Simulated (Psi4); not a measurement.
## BSiH4: single-point calculation (part 1 of 2)

BSiH4, multiplicity 2, computed with MP2.5/def2-TZVPD, UHF (Psi4 1.11).

The geometry comes from this level: GFN2-xTB.

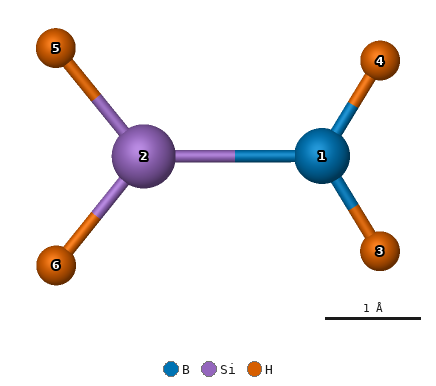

Figure 1. The structure (ball-and-stick view, seen on its broad side; atoms are numbered from 1 in the order of the input).

**Input (run.py)**
```python
import psi4

psi4.set_memory(1600000000)
psi4.set_num_threads(1)
psi4.set_output_file('bh4si.out', False)

with open('bh4si.xyz') as f:
    atoms = ''.join(f.readlines()[2:])
m = psi4.geometry('0 2\n' + atoms + '')

psi4.set_options({
    'reference': 'uhf',
    'scf_type': 'df',
    'freeze_core': True,
    'mp_type': 'conv',
    'cachelevel': 0,
})

e = psi4.energy("mp2.5/def2-TZVPD", molecule=m)
print('E =', round(e, 9))
for k, v in sorted(psi4.core.scalar_variables().items()):
    print(f'{k:45s} {v:18.10f}')
```

**File bh4si.xyz**
```
6
BH4Si
B     -0.003690    -1.037180     0.114670
Si     0.004430     0.829590    -0.091960
H     -0.730970    -1.564260     0.876300
H      0.717450    -1.725110    -0.512520
H      0.828120     1.658960    -0.988060
H     -0.815330     1.838000     0.601560
```

Run on 1 thread of Intel Xeon (Sapphire Rapids), 16 GiB of memory available, shared host.

Launched with:
```bash
python run.py
```

**Output**
```
Psi4 1.11 release

   => Loading Basis Set <=

    Name: DEF2-TZVPD
    Role: ORBITAL
    Keyword: BASIS

         ---------------------------------------------------------
                                   SCF
                              UHF Reference
                        1 Threads,   1525 MiB Core
         ---------------------------------------------------------

  ==> Geometry <==

    Molecular point group: c1
    Full point group: C1

    Geometry (in Angstrom), charge = 0, multiplicity = 2:

       Center              X                  Y                   Z               Mass
    ------------   -----------------  -----------------  -----------------  -----------------
         B           -0.005609629779    -1.316135137232     0.145662454483    11.009305360000
         SI           0.002510370221     0.550634862768    -0.060967545517    27.976926534650
         H           -0.732889629779    -1.843215137232     0.907292454483     1.007825032230
         H            0.715530370221    -2.004065137232    -0.481527545517     1.007825032230
         H            0.826200370221     1.380004862768    -0.957067545517     1.007825032230
         H           -0.817249629779     1.559044862768     0.632552454483     1.007825032230

  Running in c1 symmetry.

  Rotational constants: A =      3.59232  B =      0.42306  C =      0.37848 [cm^-1]
  Rotational constants: A = 107695.18625  B =  12682.90879  C =  11346.66246 [MHz]
  Nuclear repulsion =   42.606551184856968

  Charge       = 0
  Multiplicity = 2
  Electrons    = 23
  Nalpha       = 12
  Nbeta        = 11

  ==> Algorithm <==

  SCF Algorithm Type is DF.
  DIIS enabled.
  MOM disabled.
  Fractional occupation disabled.
  Guess Type is SAD.
  Energy threshold   = 1.00e-08
  Density threshold  = 1.00e-08
  Integral threshold = 1.00e-12

  ==> Primary Basis <==

  Basis Set: DEF2-TZVPD
    Blend: DEF2-TZVPD
    Number of shells: 48
    Number of basis functions: 116
    Number of Cartesian functions: 128
    Spherical Harmonics?: true
    Max angular momentum: 3

   => Loading Basis Set <=

    Name: (DEF2-TZVPD AUX)
    Role: JKFIT
    Keyword: DF_BASIS_SCF

  ==> Integral Setup <==

  DFHelper Memory: AOs need 0.031 GiB; user supplied 1.118 GiB.
  SCF_SUBTYPE=INCORE selected. In-core MEM_DF algorithm will be used.
  Using in-core AOs.

  ==> MemDFJK: Density-Fitted J/K Matrices <==

    J tasked:                   Yes
    K tasked:                   Yes
    wK tasked:                   No
    Memory [MiB]:              1144
    Algorithm:                 Core
    Schwarz Cutoff:           1E-12
    Mask sparsity (%):       0.1635
    Fitting Condition:        1E-10

   => Auxiliary Basis Set <=

  Basis Set: (DEF2-TZVPD AUX)
    Blend: DEF2-UNIVERSAL-JKFIT
    Number of shells: 87
    Number of basis functions: 275
    Number of Cartesian functions: 324
    Spherical Harmonics?: true
    Max angular momentum: 4

  Minimum eigenvalue in the overlap matrix is 1.4661364372E-04.
  Reciprocal condition number of the overlap matrix is 1.7966925284E-05.
    Using symmetric orthogonalization.

  ==> Pre-Iterations <==

  SCF Guess: Superposition of Atomic Densities via on-the-fly atomic UHF (no occupation information).

   -------------------------
    Irrep   Nso     Nmo
   -------------------------
     A        116     116
   -------------------------
    Total     116     116
   -------------------------

  ==> Iterations <==

                           Total Energy        Delta E     RMS |[F,P]|

   @DF-UHF iter SAD:  -315.09783165434567   -3.15098e+02   0.00000e+00
   @DF-UHF iter   1:  -315.83590103164892   -7.38069e-01   2.15517e-03 ADIIS/DIIS
   @DF-UHF iter   2:  -315.88171663519773   -4.58156e-02   7.23909e-04 ADIIS/DIIS
   @DF-UHF iter   3:  -315.88805452232089   -6.33789e-03   2.34703e-04 ADIIS/DIIS
   @DF-UHF iter   4:  -315.88993247210266   -1.87795e-03   1.01595e-04 ADIIS/DIIS
   @DF-UHF iter   5:  -315.89035322264755   -4.20751e-04   6.11513e-05 DIIS
   @DF-UHF iter   6:  -315.89060661531852   -2.53393e-04   2.53497e-05 DIIS
   @DF-UHF iter   7:  -315.89064994345330   -4.33281e-05   6.22339e-06 DIIS
   @DF-UHF iter   8:  -315.89065167970222   -1.73625e-06   2.45121e-06 DIIS
   @DF-UHF iter   9:  -315.89065193188975   -2.52188e-07   9.32021e-07 DIIS
   @DF-UHF iter  10:  -315.89065196363549   -3.17457e-08   3.02987e-07 DIIS
   @DF-UHF iter  11:  -315.89065196681076   -3.17527e-09   8.61209e-08 DIIS
   @DF-UHF iter  12:  -315.89065196706116   -2.50395e-10   3.30182e-08 DIIS
   @DF-UHF iter  13:  -315.89065196709834   -3.71756e-11   1.36253e-08 DIIS
   @DF-UHF iter  14:  -315.89065196710504   -6.70752e-12   3.19788e-09 DIIS
  Energy and wave function converged.

  ==> Post-Iterations <==

   @Spin Contamination Metric:   1.355917447E-02
   @S^2 Expected:                7.500000000E-01
   @S^2 Observed:                7.635591745E-01
   @S   Expected:                5.000000000E-01
   @S   Observed:                5.000000000E-01

    Orbital Energies [Eh]
    ---------------------

    Alpha Occupied:

       1A    -68.777791     2A     -7.597828     3A     -6.132232
       4A     -4.245207     5A     -4.235726     6A     -4.234975
       7A     -0.769240     8A     -0.650837     9A     -0.514088
      10A     -0.469959    11A     -0.454456    12A     -0.315346

    Alpha Virtual:

      13A      0.049122    14A      0.060980    15A      0.067800
      16A      0.117832    17A      0.120108    18A      0.131935
      19A      0.139749    20A      0.144567    21A      0.150926
      22A      0.169625    23A      0.179535    24A      0.185796
      25A      0.198292    26A      0.205561    27A      0.231534
      28A      0.248379    29A      0.260625    30A      0.268300
      31A      0.276662    32A      0.302854    33A      0.322075
      34A      0.324740    35A      0.341591    36A      0.356801
      37A      0.373873    38A      0.375060    39A      0.390785
      40A      0.404336    41A      0.405368    42A      0.433148
      43A      0.440285    44A      0.459399    45A      0.469419
      46A      0.472979    47A      0.489144    48A      0.509085
      49A      0.518448    50A      0.539983    51A      0.585413
      52A      0.629200    53A      0.672133    54A      0.707409
      55A      0.718787    56A      0.755428    57A      0.756631
      58A      0.771602    59A      0.796836    60A      0.831909
      61A      0.921593    62A      0.960110    63A      1.069744
      64A      1.110452    65A      1.209747    66A      1.233594
      67A      1.260966    68A      1.291308    69A      1.293266
      70A      1.305059    71A      1.310994    72A      1.335804
      73A      1.372441    74A      1.412269    75A      1.441980
      76A      1.453352    77A      1.454143    78A      1.497681
      79A      1.598013    80A      1.648923    81A      1.757115
      82A      1.767174    83A      1.822855    84A      1.909085
      85A      1.985959    86A      2.025437    87A      2.131448
      88A      2.133793    89A      2.153501    90A      2.184224
      91A      2.234946    92A      2.241791    93A      2.248103
      94A      2.273440    95A      2.333658    96A      2.400777
      97A      2.516423    98A      2.539833    99A      2.565538
     100A      2.640923   101A      2.764646   102A      2.796990
     103A      2.958004   104A      3.010610   105A      3.181146
     106A      3.273670   107A      3.280734   108A      3.316828
     109A      3.415722   110A      3.532877   111A      3.868384
     112A      6.680092   113A      6.874875   114A      7.097305
     115A     11.505511   116A     15.367926

    Beta Occupied:

       1A    -68.773293     2A     -7.597373     3A     -6.126841
       4A     -4.232506     5A     -4.232393     6A     -4.225922
       7A     -0.729998     8A     -0.639377     9A     -0.511921
      10A     -0.472365    11A     -0.447828

    Beta Virtual:

      12A      0.010104    13A      0.053379    14A      0.069151
      15A      0.101188    16A      0.121440    17A      0.132728
      18A      0.139834    19A      0.145013    20A      0.153808
      21A      0.157531    22A      0.180317    23A      0.191680
      24A      0.193222    25A      0.207853    26A      0.222396
      27A      0.237884    28A      0.255344    29A      0.273327
      30A      0.281912    31A      0.296922    32A      0.307901
      33A      0.322609    34A      0.329833    35A      0.353445
      36A      0.367335    37A      0.375505    38A      0.377578
      39A      0.391614    40A      0.412030    41A      0.414175
      42A      0.436110    43A      0.444866    44A      0.466290
      45A      0.493865    46A      0.496006    47A      0.502710
      48A      0.521220    49A      0.541610    50A      0.541897
      51A      0.588395    52A      0.649409    53A      0.673381
      54A      0.712939    55A      0.726949    56A      0.757851
      57A      0.760459    58A      0.785347    59A      0.813148
      60A      0.839800    61A      0.929255    62A      0.966797
      63A      1.074121    64A      1.112162    65A      1.232010
      66A      1.255815    67A      1.275848    68A      1.299104
      69A      1.313763    70A      1.315542    71A      1.329482
      72A      1.350148    73A      1.387756    74A      1.421677
      75A      1.456974    76A      1.459266    77A      1.461434
      78A      1.498680    79A      1.604081    80A      1.675175
      81A      1.762622    82A      1.774040    83A      1.829646
      84A      1.913296    85A      1.989380    86A      2.023425
      87A      2.134374    88A      2.140600    89A      2.161266
      90A      2.183656    91A      2.241216    92A      2.241830
      93A      2.256564    94A      2.275559    95A      2.338588
      96A      2.401490    97A      2.516175    98A      2.547937
      99A      2.565238   100A      2.645963   101A      2.764062
     102A      2.800356   103A      2.957189   104A      3.011312
     105A      3.180144   106A      3.272368   107A      3.278685
     108A      3.315679   109A      3.415874   110A      3.533087
     111A      3.869106   112A      6.696762   113A      6.877922
     114A      7.100300   115A     11.512260   116A     15.368316

    Final Occupation by Irrep:
              A
    DOCC [    11 ]
    SOCC [     1 ]
    NA   [    12 ]
    NB   [    11 ]

  @DF-UHF Final Energy:  -315.89065196710504

   => Energetics <=

    Nuclear Repulsion Energy =             42.6065511848569685
    One-Electron Energy =                -520.6069043915030079
    Two-Electron Energy =                 162.1097012395409536
    Total Energy =                       -315.8906519671051001

  UHF NO Occupations:
  HONO-2 :   10  A 1.9995020
  HONO-1 :   11  A 1.9943411
  HONO-0 :   12  A 1.0000000
  LUNO+0 :   13  A 0.0056589
  LUNO+1 :   14  A 0.0004980
  LUNO+2 :   15  A 0.0004772
  LUNO+3 :   16  A 0.0001202

Computation Completed

Properties will be evaluated at   0.000000,   0.000000,   0.000000 [a0]

Properties computed using the SCF density matrix

 Multipole Moments:

 ------------------------------------------------------------------------------------
     Multipole            Electronic (a.u.)      Nuclear  (a.u.)        Total (a.u.)
 ------------------------------------------------------------------------------------

 L = 1.  Multiply by 2.5417464519 to convert [e a0] to [Debye]
 Dipole X            :          0.0047943           -0.0024783            0.0023160
 Dipole Y            :         -0.1312407            0.4157054            0.2844647
 Dipole Z            :          0.0129797           -0.0453223           -0.0323426
 Magnitude           :                                                    0.2863068

 ------------------------------------------------------------------------------------

	total time  =          1 seconds =       0.02 minutes
 MINTS: Wrapper to libmints.
```

The Psi4 run behind this (6 atoms in its input) took 33 s (wall time) on one thread of Intel Xeon Platinum 8488C (Sapphire Rapids). The machine was shared, so the time is rough.
